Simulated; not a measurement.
SiCl3: geometry relaxation

- system: SiCl3, multiplicity 2
- method: PBE0/def2-SVP, UKS

Figures and captions count atoms from 1; the log counts them from 0 in places.

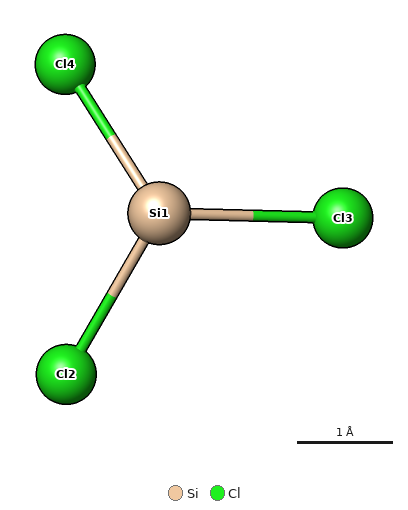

Fig. 1: The structure as given in the input (ball-and-stick view, seen at a tilt; atoms are numbered from 1 in the order of the input).

Input file:
```yaml
crystal:
  periodic: [false, false, false]
  atoms:
    - {symbol: Si, position_ang: [0.038600, -0.018800, 0.041000]}
    - {symbol: Cl, position_ang: [-1.536500, 0.855600, 0.950500]}
    - {symbol: Cl, position_ang: [-0.542800, -1.265500, -1.438700]}
    - {symbol: Cl, position_ang: [1.275600, 1.425900, -0.633600]}
basis:
  gaussian: {orbitals: def2-SVP}
magnetization: {spin_polarized: true, initial_magnetization: 1}
hamiltonian: {xc: {name: PBE0}}
relax: {}
```

Machine: 1 thread of Arm Neoverse V1, 24 GiB of memory available, shared host.

Launch command:
```bash
dft run in.yaml --threads 1 --pin off --max-ram 3480MiB --events-out events.jsonl --progress --plain --runs-dir runs
```

Log:
```
The last accepted step is kept in runs//last_step.txt (removed where the run ends without a failure and the disk answers)
Functional definition: PBE0
  name "PBE0"
  parameter a = 0.25
  parameter kappa = 0.804
  parameter beta = 0.06672455060314922
  exchange = (1 - a)*pbe_x(kappa = kappa, mu = beta*pi^2/3) + a*exact_x
  correlation = pbe_c(beta = beta)
692 factors; integrals over basis functions are off by at most 8.0e-5 eV
mean field evaluation 1: about -45417.8886 eV, gradient 9.2e0 eV
mean field evaluation 2: about -45417.8706 eV, gradient 9.9e0 eV
mean field evaluation 4: about -45418.3953 eV, gradient 3.2e-1 eV
mean field evaluation 8: about -45418.3979 eV, gradient 7.0e-3 eV
mean field -45418.39792267 eV, -1669.0953379623 hartree, gradient 5.3e-5 eV, S^2 0.751731; 0 other end points of the search recorded, 0 dependent functions left out
the calculation of the forces begins
reference -45418.39794225 eV, -1669.0953386818 hartree; 33, 32 occupied and 39, 40 virtual orbitals, 692 factors
relax step   1: F+E_penalty+E_count = -45418.39792267 eV  Δ(F+E_penalty+E_count) = +0.000e0 eV  max|allowed force component| = 8.032e-1 eV/Å  Δτ_max = 0.0000 Å  (23 SCF iters, accepted)
these checks for a lower state are left out or cut short: starts, cluster_reference, orbital_swaps, neighbouring_geometries, increment
692 factors; integrals over basis functions are off by at most 9.0e-5 eV
mean field evaluation 16: about -45418.4570 eV, gradient 1.2e-1 eV
mean field -45418.45730276 eV, -1669.0975201405 hartree, gradient 2.0e-5 eV, S^2 0.752072; 0 other end points of the search recorded, 0 dependent functions left out
the calculation of the forces begins
reference -45418.45732231 eV, -1669.0975208589 hartree; 33, 32 occupied and 39, 40 virtual orbitals, 692 factors
relax step   2: F+E_penalty+E_count = -45418.45730276 eV  Δ(F+E_penalty+E_count) = -5.938e-2 eV  max|allowed force component| = 2.463e-1 eV/Å  Δτ_max = 0.0822 Å  (27 SCF iters, accepted)
these checks for a lower state are left out or cut short: starts, cluster_reference, orbital_swaps, neighbouring_geometries, increment
692 factors; integrals over basis functions are off by at most 8.8e-5 eV
mean field -45418.46356077 eV, -1669.0977501180 hartree, gradient 2.9e-5 eV, S^2 0.752014; 0 other end points of the search recorded, 0 dependent functions left out
the calculation of the forces begins
reference -45418.46358028 eV, -1669.0977508349 hartree; 33, 32 occupied and 39, 40 virtual orbitals, 692 factors
relax step   3: F+E_penalty+E_count = -45418.46356077 eV  Δ(F+E_penalty+E_count) = -6.258e-3 eV  max|allowed force component| = 2.881e-2 eV/Å  Δτ_max = 0.0302 Å  (23 SCF iters, accepted)
these checks for a lower state are left out or cut short: starts, cluster_reference, orbital_swaps, neighbouring_geometries, increment
692 factors; integrals over basis functions are off by at most 8.8e-5 eV
mean field -45418.46371131 eV, -1669.0977556501 hartree, gradient 1.8e-5 eV, S^2 0.752003; 0 other end points of the search recorded, 0 dependent functions left out
the calculation of the forces begins
reference -45418.46373083 eV, -1669.0977563674 hartree; 33, 32 occupied and 39, 40 virtual orbitals, 692 factors
relax step   4: F+E_penalty+E_count = -45418.46371131 eV  Δ(F+E_penalty+E_count) = -1.505e-4 eV  max|allowed force component| = 1.145e-3 eV/Å  Δτ_max = 0.0030 Å  (22 SCF iters, accepted)
692 factors; integrals over basis functions are off by at most 8.8e-5 eV
mean field evaluation 32: about -45418.4616 eV, gradient 9.2e-3 eV
```

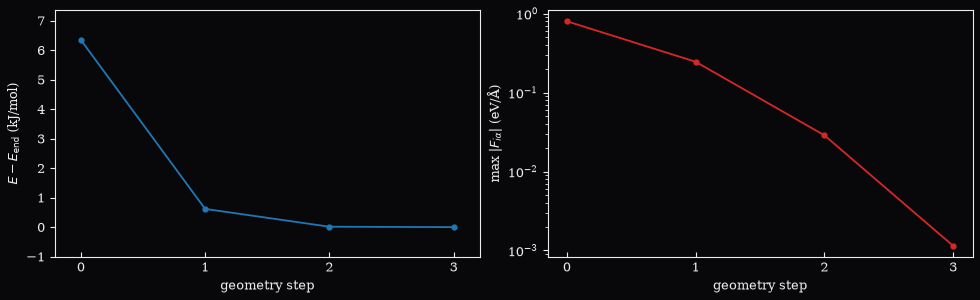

Fig. 2: Progress of the relaxation, step by step (the first geometry is step 0 here and step 1 in the log).

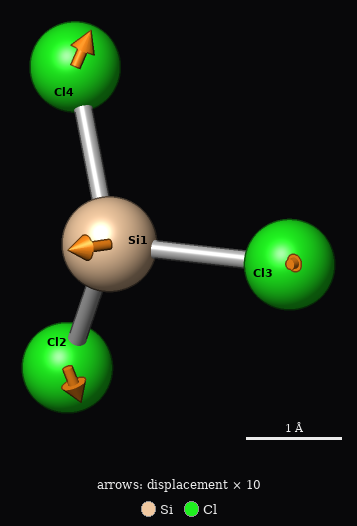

Fig. 3: The starting structure with the displacements as orange arrows, magnified 10 times (ball-and-stick view, seen at a tilt). The two geometries are laid on each other by the best rigid fit. After 3 geometry steps the energy has fallen by 6.35 kJ/mol. Largest force component: 0.8 eV/Å at the start, 0.0011 eV/Å at the end. Si1 moves most after the best rigid fit: 0.054 Å. Largest moves by element: Si 0.054 Å, Cl 0.044 Å. Among the contacts that change: Si1–Cl2 2.018 → 2.060 Å. Among the angles that change: Cl2–Si1–Cl3 111.9° → 109.2°. (Atoms are counted from 1 in the order of the input.)

```
mean field -45418.46371131 eV, -1669.0977556501 hartree, gradient 1.8e-5 eV, S^2 0.752003; 1 other end points of the search recorded, 0 dependent functions left out
the calculation of the forces begins
reference -45418.46373083 eV, -1669.0977563674 hartree; 33, 32 occupied and 39, 40 virtual orbitals, 692 factors
Total energy: -45418.46373083 eV, -1669.0977563674 hartree
Atom 0 at     0.066232    -0.032469     0.085461 Å, force     0.000055     0.001145     0.000535 eV/Å
Atom 1 at    -1.579522     0.849651     0.955071 Å, force     0.000306    -0.000797    -0.000520 eV/Å
Atom 2 at    -0.553150    -1.253673    -1.453298 Å, force    -0.000023     0.000582     0.000151 eV/Å
Atom 3 at     1.301340     1.433690    -0.668034 Å, force    -0.000338    -0.000930    -0.000166 eV/Å
Dipole moment:     0.077566    -0.084975     0.107094 e Å
```

Trajectory as extended XYZ (Å, eV, eV/Å), 4 frames, from step=1 to step=4:
```
4
Properties=species:S:1:pos:R:3:forces:R:3 step=1 energy=-45418.39792
Si    0.0386   -0.0188    0.0410    0.5680  -0.5807   0.8032
Cl   -1.5365    0.8556    0.9505   -0.7760   0.3466   0.2911
Cl   -0.5428   -1.2655   -1.4387   -0.2971  -0.3728  -0.6628
Cl    1.2756    1.4259   -0.6336    0.5050   0.6069  -0.4315
4
Properties=species:S:1:pos:R:3:forces:R:3 step=2 energy=-45418.45730
Si    0.0806   -0.0406    0.1082   -0.1734   0.1724  -0.2463
Cl   -1.5902    0.8432    0.9460    0.1487  -0.0530   0.0173
Cl   -0.5562   -1.2346   -1.4521    0.0646  -0.0284   0.1051
Cl    1.3007    1.4292   -0.6829   -0.0400  -0.0910   0.1239
4
Properties=species:S:1:pos:R:3:forces:R:3 step=3 energy=-45418.46356
Si    0.0651   -0.0313    0.0840   -0.0046   0.0073  -0.0055
Cl   -1.5811    0.8500    0.9576    0.0268  -0.0123  -0.0239
Cl   -0.5532   -1.2564   -1.4544    0.0066   0.0285   0.0219
Cl    1.3041    1.4349   -0.6680   -0.0288  -0.0236   0.0075
4
Properties=species:S:1:pos:R:3:forces:R:3 step=4 energy=-45418.46371
Si    0.0662   -0.0325    0.0855    0.0001   0.0011   0.0005
Cl   -1.5795    0.8497    0.9551    0.0003  -0.0008  -0.0005
Cl   -0.5532   -1.2537   -1.4533    0.0000   0.0006   0.0002
Cl    1.3013    1.4337   -0.6680   -0.0003  -0.0009  -0.0002
```

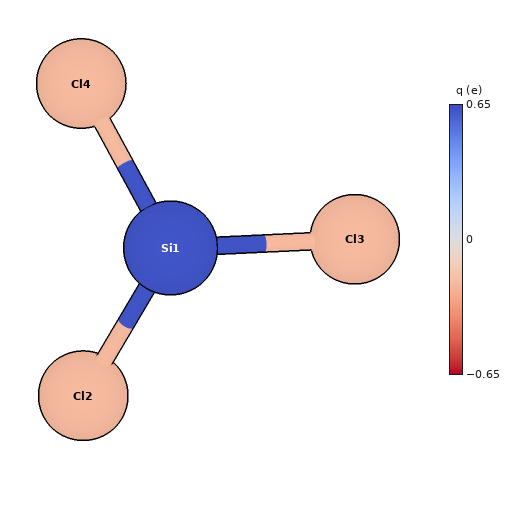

Fig. 4: Mulliken charges, as the colour of each atom (ball-and-stick view, seen on its broad side; atoms are numbered from 1 in the order of the input). By element: Si +0.62 and Cl −0.21 e.

Results in brief:

| quantity | value |
| --- | --- |
| outcome | converged |
| total energy | −1669.097756 hartree |
| basis functions | 72 |
| largest force | 0.001 eV/Å |
| ⟨S²⟩ | 0.752 |
| SCF solution under orbital rotations | stable |
| dipole moment | 0.75 D |
| wall time | 19 s |
| peak memory | 0.2 GiB |
